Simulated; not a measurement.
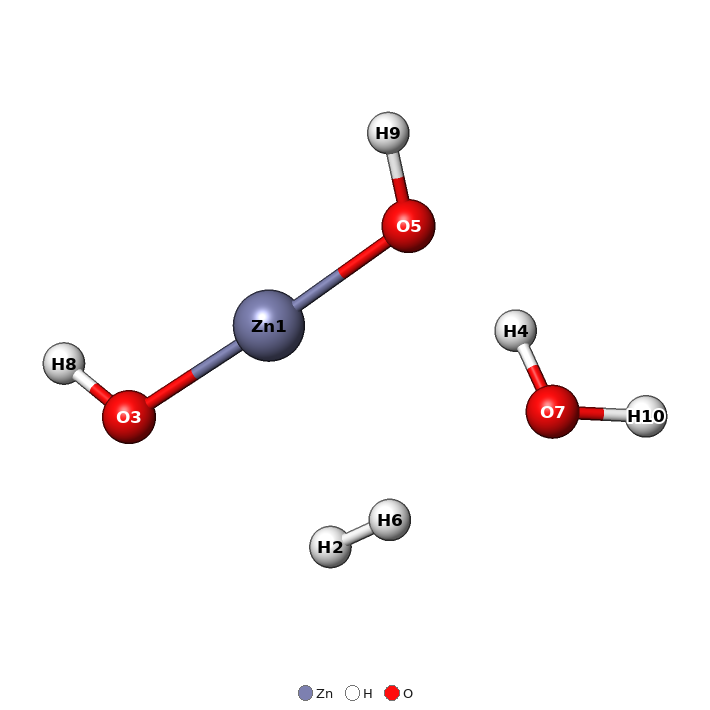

Sticks follow a distance rule. Harmonic vibrations computed with RKS PBE0-D4/def2-TZVP at a stationary point of the same level.

**Is this a minimum or a saddle point?**

A minimum: no imaginary frequency, and the lowest mode lies at 37 cm⁻¹.

**How many vibrational modes are there, and where do they lie?**

24 modes: 37, 77, 124, 146, 166, 188, 205, 247, 270, 346, 379, 517, 591, 697, 735, 755, 789, 854, 1646, 3580, 3911, 3918, 3921, 4195 cm⁻¹.

The PBE0-D4/def2-TZVP vibrational analysis behind this (10 atoms in its input) took 58 s of wall time on 8 threads (processor not recorded). The program was a development build.
